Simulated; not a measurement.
# Sn: one candidate structure

Where does Sn go from the start given, dhcp type (P6_3/mmc, No. 194)?

Method: DFT r2SCAN, scalar-relativistic, plane waves, PAW.

## Step 1: The starting structure

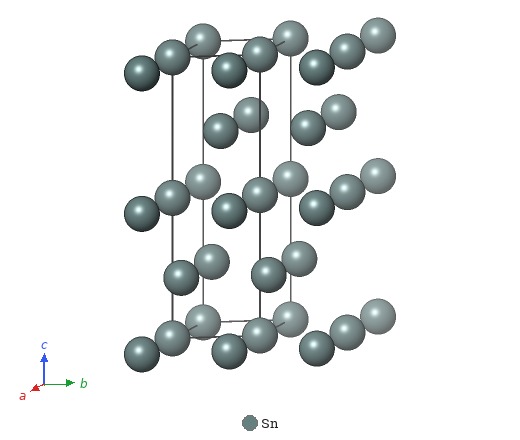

Start, viewed slightly off an axis; tin teal. 2×2×1 cells are drawn. Atoms on the faces are drawn again on the opposite ones.

Structure file:

```
Sn
1.0
     3.78715    0.00000    0.00000
    -1.89357    3.27977    0.00000
     0.00000    0.00000   12.21430
Sn
4
Direct
  0.00000 0.00000 0.00000
  0.00000 0.00000 0.50000
  0.33333 0.66667 0.75000
  0.66667 0.33333 0.25000
```

## Step 2: Quick check of gap, pressure and forces

input.yaml reads:

```yaml
crystal:
  lattice:
    - [3.7871474704, 0.0, 0.0]
    - [-1.8935737352, 3.2797659173, 0.0]
    - [0.0, 0.0, 12.2142980722]
  atoms:
    - { symbol: Sn, position: [0.0, 0.0, 0.0] }
    - { symbol: Sn, position: [0.0, 0.0, 0.5] }
    - { symbol: Sn, position: [0.3333333333, 0.6666666667, 0.75] }
    - { symbol: Sn, position: [0.6666666667, 0.3333333333, 0.25] }
basis:
  ecutwfc: 500
kpoints:
  mp_grid: { grid: [6, 6, 2] }
hamiltonian:
  xc: r2scan
scf:
  occupations: { method: gaussian, width: 0.1 }
  lower_state_search: "off"
output:
  forces: true
  stress: true
  eigenvalues: true
```

What it wrote (excerpt; [...] marks lines left out):

```text
[...]
SCF converged after 7 iterations
Free energy (F): -24152.034607 eV
[...]
E sigma→0 (E₀):  -24152.018664 eV
Entropy (-TS):   -0.031887 eV (-7.972 meV/atom)
Fermi energy:    6.761423 eV
[...]
--- Forces (eV/Å), atoms counted from 1 ---
  atom   1  Sn     0.00000000    -0.00000000     0.00000000
  atom   2  Sn     0.00000000    -0.00000000     0.00000000
  atom   3  Sn    -0.00000000     0.00000000     0.00000000
  atom   4  Sn    -0.00000000    -0.00000000     0.00000000
[...]
--- Stress (GPa, compression-positive) ---
       -7.157505       0.000000       0.000000
        0.000000      -7.157505       0.000000
        0.000000       0.000000      -9.069578
  P = ⅓ Tr σ = -7.7949 GPa (-77.949 kbar)
--- Band table (eV; the first three rows and the last of 14) ---
[...]
```

Run time: 8.4 s. Hardware: 1 thread of an Arm CPU, shared host; peak memory 0.72 GiB.

From the probe: pressure -7.8 GPa, largest force 0.00 eV/Å, gap on this mesh none (metal). Stress or forces are large, so a loose relaxation on a coarse mesh comes first.

## Step 3: Coarse relaxation

input.yaml, as its differences from that of step 2:

```diff
@@ -23 +23,6 @@
   eigenvalues: true
+relax:
+  adjacent_minimum: "off"
+  f_tol: 0.04
+  max_steps: 70
+  cell: { stress_tol: 0.4 }
```

What it wrote:

```text
Warning: RAYON_NUM_THREADS=1 ignored (pool sized by the plan → 1); use --threads N
Engine: dft, aarch64-unknown-linux-gnu
Pseudopotentials: kind: paw
Pseudopotential: Sn, paw, valence charge 14, recommended cutoff 500 eV (meta_gga), Sn.paw
Functional definition: r2SCAN
  parameter k0 = 0.174
  parameter k1 = 0.065
  parameter a1 = 4.9479
  exchange = r2scan_x(k0 = k0, k1 = k1, a1 = a1)
  correlation = r2scan_c
Crystal: 4 atoms, lattice volume = 151.713 Å³
Basis set: ecut = 500 eV, 3813 PW (Γ), exchange–correlation on 120×120×360 points (64 copies of the dense FFT grid, shifted against one another)
Bands: 34, of which v1, the nominal top of the filled ones, is band 28 counted from 1 (27 counted from 0)
Symmetry: 24 space group operations
Space group: P63/mmc (ITA 194), of the structure as read, at distance tolerance 5.3e-5 Å
k-points: 14 of 72
Non-local potential: Sn, projectors of the file, l = 0: 2, l = 1: 2, l = 2: 2, l = 3: 2
PAW form: soft (Blöchl's): semilocal exchange-correlation on the pseudo side does not see the compensation charge
PAW frozen core: Sn, regenerated for the run's functional (the file was generated under x = pbe(κ = 0.804, μ = 0.2195149727645171), c = pbe(β = 0.06672455060314922))
PAW one-centre angular grid: Sn, 590 points (default); XC on 249 of its mesh's 2787 points in the sphere
Initial density: superposition of atomic densities (neutral atoms: chi_scale 0, normalization atom), corrected by the library's trained network
Initial wavefunctions: pseudopotential atomic-orbital guess
Functional: x = r2scan, c = r2scan; τ floored in thin density (d = 2e-4 eV/Å³)
SCF iter   1: F=-24152.026307 eV  HF=-24152.017551 eV  |F-HF|=8.76e-3  |Δ(HF+E_count)|=         —  Δρ=4.21e-3  dr2=1.77e-2  dr2_τ=5.38e-4  ethr=1.77e-3  ⟨swp⟩=6.9  Hψ=2084  notcnv=0
preconditioner: auto → Kerker (q_TF=auto, 2.311 Å⁻¹)  [metal: Δε(μ)=0.067 eV  Ē_g=6.140 eV  σ=0.100 eV  W_gap=0.36  n_scr=38 (ndim 8)  ℏωp=12.1 eV  f_vac=0.000  D(μ)=6.24/eV (n_scr^D=52)]
SCF iter   2: F=-24152.033374 eV  HF=-24152.032688 eV  |F-HF|=6.86e-4  |Δ(HF+E_count)|=   1.51e-2  Δρ=1.68e-3  dr2=3.59e-3  dr2_τ=1.17e-4  ethr=3.15e-5  ⟨swp⟩=2.0  Hψ=1055  notcnv=0
SCF iter   3: F=-24152.034265 eV  HF=-24152.033988 eV  |F-HF|=2.78e-4  |Δ(HF+E_count)|=   1.30e-3  Δρ=6.92e-4  dr2=9.33e-4  dr2_τ=1.37e-5  ethr=6.40e-6  ⟨swp⟩=2.0  Hψ=615  notcnv=0
SCF iter   4: F=-24152.034575 eV  HF=-24152.034498 eV  |F-HF|=7.71e-5  |Δ(HF+E_count)|=   5.10e-4  Δρ=2.13e-4  dr2=1.10e-4  dr2_τ=3.36e-7  ethr=1.67e-6  ⟨swp⟩=3.0  Hψ=929  notcnv=0
SCF iter   5: F=-24152.034602 eV  HF=-24152.034599 eV  |F-HF|=3.65e-6  |Δ(HF+E_count)|=   1.01e-4  Δρ=3.50e-5  dr2=2.94e-6  dr2_τ=3.01e-8  ethr=1.97e-7  ⟨swp⟩=2.0  Hψ=633  notcnv=0
SCF iter   6: F=-24152.034607 eV  HF=-24152.034606 eV  |F-HF|=3.67e-7  |Δ(HF+E_count)|=   7.57e-6  Δρ=1.29e-5  dr2=3.50e-7  dr2_τ=1.24e-9  ethr=5.26e-9  ⟨swp⟩=2.0  Hψ=579  notcnv=0
SCF iter   7: F=-24152.034607 eV  HF=-24152.034607 eV  |F-HF|=4.35e-8  |Δ(HF+E_count)|=   4.58e-7  Δρ=5.04e-6  dr2=5.81e-8  dr2_τ=4.06e-10  ethr=1.79e-10  ⟨swp⟩=8.5  Hψ=2254  notcnv=0
SCF 1 converged in 7 iterations: F = -24152.034607 eV  dr2 = 5.81e-8
relax step   1: F+E_penalty+E_count = -24152.03460685 eV  Δ(F+E_penalty+E_count) = +0.000e0 eV  max|allowed force component| = 9.252e-18 eV/Å  Δτ_max = 0.0000 Å  P = -7.795 GPa  Ω = 151.713 Å³  (7 SCF iters, dr2 threshold 1.00e-7 eV, accepted)
Crystal: 4 atoms, lattice volume = 133.887 Å³
Basis set: ecut = 500 eV, 3415 PW (Γ), exchange–correlation on 120×120×360 points (64 copies of the dense FFT grid, shifted against one another)
Initial density: handed on by an earlier stage of this run
Initial wavefunctions: those handed on with the density
iter 1 solved again at ethr=1.55e-6 eV; its pass at ethr=3.10e-3 eV (dr2=8.66e-4 eV) is discarded
SCF iter   1: F=-24152.838382 eV  HF=-24152.474188 eV  |F-HF|=3.64e-1  |Δ(HF+E_count)|=         —  Δρ=6.19e-4  dr2=5.48e-4  dr2_τ=1.24e-1  ethr=1.55e-6  ⟨swp⟩=2.7  Hψ=3228  notcnv=0
preconditioner: auto → Resta (q_TF=auto, 2.359 Å⁻¹)  ε∞=2.5  [insulator: Δε(μ)=0.110 eV  Ē_g=19.413 eV  σ=0.100 eV  W_gap=0.56  n_scr=38 (ndim 8)  ℏωp=24.0 eV  f_vac=0.000  D(μ)=5.00/eV (n_scr^D=50)  ε∞_Penn≈2.5]
SCF iter   2: F=-24152.851670 eV  HF=-24152.850965 eV  |F-HF|=7.04e-4  |Δ(HF+E_count)|=   3.77e-1  Δρ=7.60e-4  dr2=7.71e-4  dr2_τ=1.61e-5  ethr=9.78e-7  ⟨swp⟩=3.4  Hψ=1133  notcnv=0
SCF iter   3: F=-24152.851839 eV  HF=-24152.851548 eV  |F-HF|=2.91e-4  |Δ(HF+E_count)|=   5.83e-4  Δρ=5.81e-4  dr2=4.01e-4  dr2_τ=3.88e-6  ethr=9.78e-7  ⟨swp⟩=2.0  Hψ=643  notcnv=0
SCF iter   4: F=-24152.851899 eV  HF=-24152.851766 eV  |F-HF|=1.33e-4  |Δ(HF+E_count)|=   2.18e-4  Δρ=3.90e-4  dr2=1.82e-4  dr2_τ=1.59e-6  ethr=7.16e-7  ⟨swp⟩=2.0  Hψ=641  notcnv=0
SCF iter   5: F=-24152.851910 eV  HF=-24152.851885 eV  |F-HF|=2.44e-5  |Δ(HF+E_count)|=   1.20e-4  Δρ=2.16e-4  dr2=7.03e-5  dr2_τ=7.15e-7  ethr=3.26e-7  ⟨swp⟩=2.9  Hψ=855  notcnv=0
SCF iter   6: F=-24152.851841 eV  HF=-24152.851603 eV  |F-HF|=2.38e-4  |Δ(HF+E_count)|=   2.82e-4  Δρ=4.48e-4  dr2=2.04e-4  dr2_τ=3.71e-6  ethr=1.26e-7  ⟨swp⟩=2.0  Hψ=871  notcnv=0  recentre
SCF iter   7: F=-24152.851920 eV  HF=-24152.851861 eV  |F-HF|=5.88e-5  |Δ(HF+E_count)|=   2.58e-4  Δρ=2.11e-4  dr2=4.52e-5  dr2_τ=8.82e-7  ethr=1.26e-7  ⟨swp⟩=2.0  Hψ=871  notcnv=0
SCF iter   8: F=-24152.851945 eV  HF=-24152.851943 eV  |F-HF|=1.95e-6  |Δ(HF+E_count)|=   8.19e-5  Δρ=4.46e-5  dr2=2.25e-6  dr2_τ=3.95e-8  ethr=8.07e-8  ⟨swp⟩=2.0  Hψ=871  notcnv=0
SCF iter   9: F=-24152.851945 eV  HF=-24152.851945 eV  |F-HF|=1.76e-7  |Δ(HF+E_count)|=   2.68e-6  Δρ=1.63e-5  dr2=3.03e-7  dr2_τ=3.65e-9  ethr=7.14e-10  ⟨swp⟩=4.3  Hψ=2246  notcnv=0
SCF 2 converged in 9 iterations: F = -24152.851945 eV  dr2 = 3.03e-7
relax step   2: F+E_penalty+E_count = -24152.85194545 eV  Δ(F+E_penalty+E_count) = -8.173e-1 eV  max|allowed force component| = 3.701e-17 eV/Å  Δτ_max = 0.0000 Å  P = -6.383 GPa  Ω = 133.887 Å³  energy of the carried Pulay correction = +2.747e-4 eV  (9 SCF iters, dr2 threshold 4.00e-7 eV, accepted)
Crystal: 4 atoms, lattice volume = 119.275 Å³
Basis set: ecut = 500 eV, 3041 PW (Γ), exchange–correlation on 120×120×360 points (64 copies of the dense FFT grid, shifted against one another)
iter 1 solved again at ethr=6.82e-6 eV; its pass at ethr=3.10e-3 eV (dr2=3.82e-3 eV) is discarded
SCF iter   1: F=-24153.344946 eV  HF=-24153.021898 eV  |F-HF|=3.23e-1  |Δ(HF+E_count)|=         —  Δρ=1.02e-3  dr2=3.77e-3  dr2_τ=1.12e-1  ethr=6.82e-6  ⟨swp⟩=2.2  Hψ=3202  notcnv=0
preconditioner: auto → Resta (q_TF=auto, 2.405 Å⁻¹)  ε∞=2.7  [insulator: Δε(μ)=0.212 eV  Ē_g=19.731 eV  σ=0.100 eV  W_gap=0.82  n_scr=38 (ndim 8)  ℏωp=25.4 eV  f_vac=0.000  D(μ)=2.16/eV (n_scr^D=6)  ε∞_Penn≈2.7]
SCF iter   2: F=-24153.357807 eV  HF=-24153.357053 eV  |F-HF|=7.53e-4  |Δ(HF+E_count)|=   3.35e-1  Δρ=1.11e-3  dr2=1.11e-3  dr2_τ=1.56e-5  ethr=6.74e-6  ⟨swp⟩=3.0  Hψ=1081  notcnv=0
SCF iter   3: F=-24153.358059 eV  HF=-24153.357821 eV  |F-HF|=2.38e-4  |Δ(HF+E_count)|=   7.68e-4  Δρ=6.55e-4  dr2=3.14e-4  dr2_τ=4.82e-6  ethr=1.98e-6  ⟨swp⟩=3.0  Hψ=939  notcnv=0
SCF iter   4: F=-24153.358116 eV  HF=-24153.358110 eV  |F-HF|=6.46e-6  |Δ(HF+E_count)|=   2.88e-4  Δρ=1.03e-4  dr2=1.47e-5  dr2_τ=4.41e-7  ethr=5.61e-7  ⟨swp⟩=2.0  Hψ=586  notcnv=0
SCF iter   5: F=-24153.358123 eV  HF=-24153.358121 eV  |F-HF|=2.29e-6  |Δ(HF+E_count)|=   1.07e-5  Δρ=3.31e-5  dr2=1.52e-6  dr2_τ=9.59e-9  ethr=2.63e-8  ⟨swp⟩=2.0  Hψ=866  notcnv=0
SCF iter   6: F=-24153.358124 eV  HF=-24153.358123 eV  |F-HF|=9.53e-8  |Δ(HF+E_count)|=   2.94e-6  Δρ=7.45e-6  dr2=9.17e-8  dr2_τ=1.30e-9  ethr=7.14e-10  ⟨swp⟩=7.7  Hψ=2032  notcnv=0
SCF 3 converged in 6 iterations: F = -24153.358124 eV  dr2 = 9.17e-8
relax step   3: F+E_penalty+E_count = -24153.35812359 eV  Δ(F+E_penalty+E_count) = -5.062e-1 eV  max|allowed force component| = 5.320e-17 eV/Å  Δτ_max = 0.0000 Å  P = -3.895 GPa  Ω = 119.275 Å³  energy of the carried Pulay correction = +5.266e-4 eV  (6 SCF iters, dr2 threshold 4.00e-7 eV, accepted)
[... 19 lines left out ...]
relax step   4: F+E_penalty+E_count = -24153.46987987 eV  Δ(F+E_penalty+E_count) = -1.118e-1 eV  max|allowed force component| = 7.170e-17 eV/Å  Δτ_max = 0.0000 Å  P = +2.443 GPa  Ω = 104.056 Å³  energy of the carried Pulay correction = +8.202e-4 eV  (14 SCF iters, dr2 threshold 4.00e-7 eV, accepted)
[... 10 lines left out ...]
relax step   5: F+E_penalty+E_count = -24153.50206752 eV  Δ(F+E_penalty+E_count) = -3.219e-2 eV  max|allowed force component| = 4.395e-17 eV/Å  Δτ_max = 0.0000 Å  P = -0.392 GPa  Ω = 109.452 Å³  energy of the carried Pulay correction = +7.121e-4 eV  (5 SCF iters, dr2 threshold 4.00e-7 eV, accepted)
[... 9 lines left out ...]
relax step   6: F+E_penalty+E_count = -24153.50320904 eV  Δ(F+E_penalty+E_count) = -1.142e-3 eV  max|allowed force component| = 8.095e-17 eV/Å  Δτ_max = 0.0000 Å  P = -0.008 GPa  Ω = 108.622 Å³  energy of the carried Pulay correction = +7.284e-4 eV  (4 SCF iters, dr2 threshold 4.00e-7 eV, accepted)
Basis set: ecut = 500 eV, 2763 PW (Γ), exchange–correlation on 108×108×320 points (64 copies of the dense FFT grid, shifted against one another)
Initial wavefunctions: pseudopotential atomic-orbital guess (no wavefunctions were taken with the density)
iter 1 solved again at ethr=2.92e-7 eV; its pass at ethr=3.10e-3 eV (dr2=1.64e-4 eV) is discarded
SCF iter   1: F=-24153.502676 eV  HF=-24153.502669 eV  |F-HF|=6.41e-6  |Δ(HF+E_count)|=         —  Δρ=4.40e-5  dr2=2.39e-7  dr2_τ=1.36e-6  ethr=2.92e-7  ⟨swp⟩=3.0  Hψ=3241  notcnv=0
preconditioner: auto → Resta (q_TF=auto, 2.443 Å⁻¹)  ε∞=2.8  [insulator: Δε(μ)=0.303 eV  Ē_g=20.012 eV  σ=0.100 eV  W_gap=0.63  n_scr=38 (ndim 8)  ℏωp=26.7 eV  f_vac=0.000  D(μ)=2.36/eV (n_scr^D=6)  ε∞_Penn≈2.8]
SCF iter   2: F=-24153.502675 eV  HF=-24153.502674 eV  |F-HF|=1.37e-6  |Δ(HF+E_count)|=   4.43e-6  Δρ=2.27e-5  dr2=6.83e-8  dr2_τ=2.65e-8  ethr=4.27e-10  ⟨swp⟩=2.6  Hψ=895  notcnv=0
SCF iter   3: F=-24153.502675 eV  HF=-24153.502675 eV  |F-HF|=3.34e-8  |Δ(HF+E_count)|=   1.39e-6  Δρ=3.89e-6  dr2=5.97e-9  dr2_τ=5.86e-10  ethr=1.22e-10  ⟨swp⟩=2.0  Hψ=869  notcnv=0
SCF iter   4: F=-24153.502675 eV  HF=-24153.502675 eV  |F-HF|=3.06e-10  |Δ(HF+E_count)|=   3.62e-8  Δρ=5.04e-7  dr2=2.44e-10  dr2_τ=1.10e-11  ethr=4.57e-12  ⟨swp⟩=7.2  Hψ=2110  notcnv=0
SCF 7 converged in 4 iterations: F = -24153.502675 eV  dr2 = 2.44e-10
relax step   7: F+E_penalty+E_count = -24153.50267525 eV  Δ(F+E_penalty+E_count) = +5.338e-4 eV  max|allowed force component| = 8.095e-17 eV/Å  Δτ_max = 0.0000 Å  P = -0.005 GPa  Ω = 108.622 Å³  stress off target by 7.43e-2 GPa  SCF on the basis re-selected at this cell (its energy is not comparable with the rows above)  (4 SCF iters)
basis re-selected at this cell: Δ(F+E_penalty+E_count) = +5.338e-4 eV, ΔP = +0.003 GPa vs the last step (what re-selecting the basis moved, of the pressure what is left beyond the Pulay correction that the steps carried, after the strain that the cell walked since its last selection, with what the two solves' SCF thresholds leave and, on support functions, any second-order correction that the steps lacked; it is no measure of the basis error at this ecutwfc). The dense FFT grid was sized anew with the basis: this SCF ran on 27×27×80 points, the steps before it on 30×30×90, so part of this shift can come from that change (see relax.cell in the input reference). This SCF's stress stands 7.43e-2 GPa from its target on what of the cell is left free (relax.cell.stress_tol is 4.00e-1 GPa) and its largest allowed force component is 8.10e-17 eV/Å (relax.f_tol is 4.00e-2 eV/Å): within both
SCF converged after 4 iterations
Free energy (F): -24153.502675 eV
Harris-Foulkes:  -24153.502675 eV  (|F-HF|=3.06e-10)
Internal energy: -24153.490891 eV  (E = F + TS)
E sigma→0 (E₀):  -24153.496783 eV
Entropy (-TS):   -0.011785 eV (-2.946 meV/atom)
Fermi energy:    10.867479 eV
--- Per-component energies (eV) ---
  E_band       = -359.894181
  E_kinetic    = 742.615689
  E_local      = -3296.603086  (includes V_loc(G=0)·N_el)
  E_nonlocal   = -132.684205
  E_hartree    = 2081.994310
  E_xc         = -1500.060553
  E_vxc        = -419.991693  (∫ρ·V_xc dr)
  E_paw        = -16630.155975  (= ΣΔE_a)
  E_vpaw       = -1444.343329  (= ΣTr[D̂ρ^β])
  E_aug_tail   = -0.000001  (compensation charges beyond the density's cutoff)
  E_vtau       = 27.124217  (kinetic-family band-sum trace: ∫τ·v_τ [+ j·A + Jᵃ·Aᵃ] dr)
  E_ewald      = -5421.538348
  E_core_change = 2.941279  (= ΣΔE_core)
  E_smearing   = -0.011785  (= −TS)
  E_closure    = -0.000000  (closes the sum)
  Σ components = -24153.502675   (vs F -24153.502675, Δ=0.00e0)
--- Forces (eV/Å), atoms counted from 1 ---
  atom   1  Sn    -0.00000000     0.00000000    -0.00000000
  atom   2  Sn    -0.00000000     0.00000000     0.00000000
  atom   3  Sn    -0.00000000    -0.00000000     0.00000000
  atom   4  Sn    -0.00000000     0.00000000    -0.00000000
  max |Σ_I F_I| component: 1.85e-17 eV/Å
--- Stress (GPa, compression-positive) ---
        0.029762       0.000000      -0.000000
        0.000000       0.029762       0.000000
       -0.000000       0.000000      -0.074307
  P = ⅓ Tr σ = -0.0049 GPa (-0.049 kbar)
--- Band table (eV; the first three rows and the last of 14) ---
  k-point 0: bands = ["-11.5047", "-11.5047", "-11.4826", "-11.4811", "-11.4811", "-11.4740", "-11.4714", "-11.4714", "-11.4548", "-11.4516", "-11.4440", "-11.4440", "-11.4298", "-11.4298", "-11.3707", "-11.3707", "-11.3625", "-11.3625", "-11.3064", "-11.3064", "-0.8759", "0.6110", "0.6244", "4.4370", "6.0964", "12.7915", "12.8123", "16.2164", "16.2164", "17.1110", "17.1110", "17.2688", "17.2688", "18.4293"]
  k-point 1: bands = ["-11.4910", "-11.4910", "-11.4910", "-11.4910", "-11.4787", "-11.4787", "-11.4665", "-11.4665", "-11.4665", "-11.4665", "-11.4528", "-11.4528", "-11.4023", "-11.4023", "-11.4023", "-11.4023", "-11.3256", "-11.3256", "-11.3256", "-11.3256", "-0.5038", "-0.5038", "2.4757", "2.4757", "8.7908", "8.7908", "16.4840", "16.4840", "16.4840", "16.4840", "17.2329", "17.2329", "18.0113", "18.0113"]
  k-point 2: bands = ["-11.5094", "-11.5090", "-11.4899", "-11.4861", "-11.4731", "-11.4691", "-11.4518", "-11.4463", "-11.4461", "-11.4413", "-11.4353", "-11.4339", "-11.4163", "-11.4118", "-11.3692", "-11.3636", "-11.3613", "-11.3593", "-11.3297", "-11.3026", "-0.3586", "1.1284", "1.1412", "4.8799", "6.6463", "12.4694", "12.9006", "12.9573", "14.1168", "14.1907", "14.6336", "16.0790", "16.0807", "16.3613"]
  k-point 13: bands = ["-11.5324", "-11.5324", "-11.4799", "-11.4799", "-11.4409", "-11.4409", "-11.4394", "-11.4394", "-11.4224", "-11.4224", "-11.3950", "-11.3950", "-11.3772", "-11.3772", "-11.3717", "-11.3717", "-11.3212", "-11.3212", "-11.3011", "-11.3011", "4.8859", "4.8859", "4.9196", "4.9196", "7.4043", "7.4043", "8.7192", "8.7192", "9.6302", "9.6302", "9.7840", "9.7840", "14.4101", "14.4101"]
--- Relaxed structure (6 steps of the walk, 6 accepted, 1 SCFs on fresh bases) ---
  F+E_penalty+E_count = -24153.50267525 eV   max|allowed force component| = 8.095e-17 eV/Å   (the final SCF, on the basis selected at the relaxed cell)
  cell:  # Å, volume = 108.6222 Å³
    - [3.439497516485025, 0.0, 0.0]
    - [-1.7197487582425126, 2.978692225529518, 0.0]
    - [0.0, 0.0, 10.60224852592001]
  atoms:
    - { symbol: Sn, position: [6.793160752210113e-34, -3.44989206811615e-34, 0.0] }
    - { symbol: Sn, position: [8.345015812552826e-34, -3.058414954003679e-34, 0.5000000000000001] }
    - { symbol: Sn, position: [0.33333333333333337, 0.6666666666666669, 0.75] }
    - { symbol: Sn, position: [0.666666666666667, 0.33333333333333337, 0.25000000000000006] }
```

Run time: 62 s. Hardware: 1 thread of an Arm CPU, shared host; peak memory 0.75 GiB.

The steps of the relaxation:

| step | energy from step 1 (eV/cell) | largest force component (eV/Å) | pressure (GPa) | volume (Å³) |
| --- | --- | --- | --- | --- |
| 1 | 0.0000 | 0.0000 | -7.79 | 151.71 |
| 2 | -0.8173 | 0.0000 | -6.38 | 133.89 |
| 3 | -1.3235 | 0.0000 | -3.89 | 119.27 |
| 4 | -1.4353 | 0.0000 | 2.44 | 104.06 |
| 5 | -1.4675 | 0.0000 | -0.39 | 109.45 |
| 6 | -1.4686 | 0.0000 | -0.01 | 108.62 |
| 7 | -1.4681 | 0.0000 | 0.00 | 108.62 |

Step 1 is the start. Step 7 repeats the geometry before it on a plane-wave basis chosen anew for that cell, so its energy need not be comparable with the rows above.

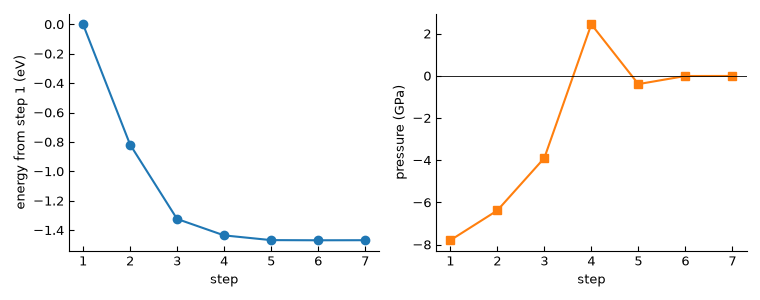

Energy and pressure along the relaxation.

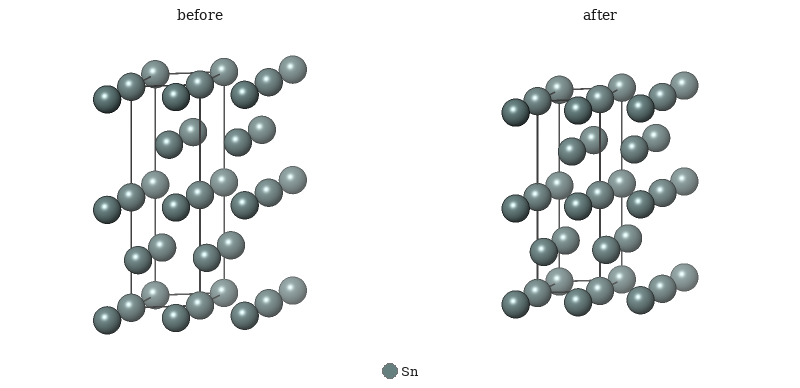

Before and after, at one scale.

|  | before | after | change |
| --- | --- | --- | --- |
| a (Å) | 3.787 | 3.439 | -9.2 % |
| b (Å) | 3.787 | 3.439 | -9.2 % |
| c (Å) | 12.214 | 10.602 | -13.2 % |
| volume (Å³/atom) | 37.93 | 27.16 | -28.4 % |
| shortest distance (Å) | 3.756 | 3.312 | -11.8 % |
| space group (0.01 Å) | P6_3/mmc | P6_3/mmc | same |

The run keeps the 24 symmetry operations of the start, so it could not have lowered the symmetry.

[end of part 1 of 2]
